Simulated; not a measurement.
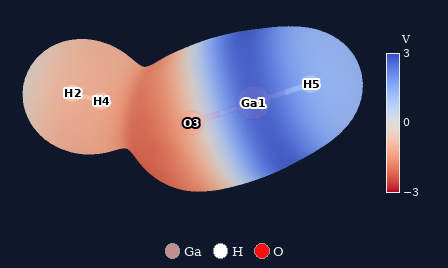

Figure 1: GaHO···H$_{2}$. The electrostatic potential painted on the density surface at 0.002 e/bohr³, seen at a tilt; red is negative and blue positive.

The product side of a reaction path; geometry: PBE0-D4/def2-TZVP.

Method: RKS PBE0-D4/def2-TZVPP.

```xyz
5

Ga    0.4980    0.4645    1.5874
H    -0.9275   -0.7260   -2.6539
O     0.5145   -0.2277    0.1015
H    -0.5699   -0.6177   -2.0037
H     0.4848    1.1069    2.9687
```

Q: Which sites attract a positive test charge, and which a negative one?

A: A positive charge is drawn to the negative regions and a negative charge to the positive ones. The most negative region (about −2.2 V) lies over O3, the most positive (about +2.7 V) over Ga1. O3 is a likely acceptor of a hydrogen bond.

Run time: the PBE0-D4/def2-TZVPP run behind this (5 atoms in its input) took 1.1 s of wall time on 2 threads (processor not recorded). Launch command: `dft run in.yaml --threads 2 --pin off --events-out ev --progress --plain --max-ram 4352MiB`. The program was a development build.
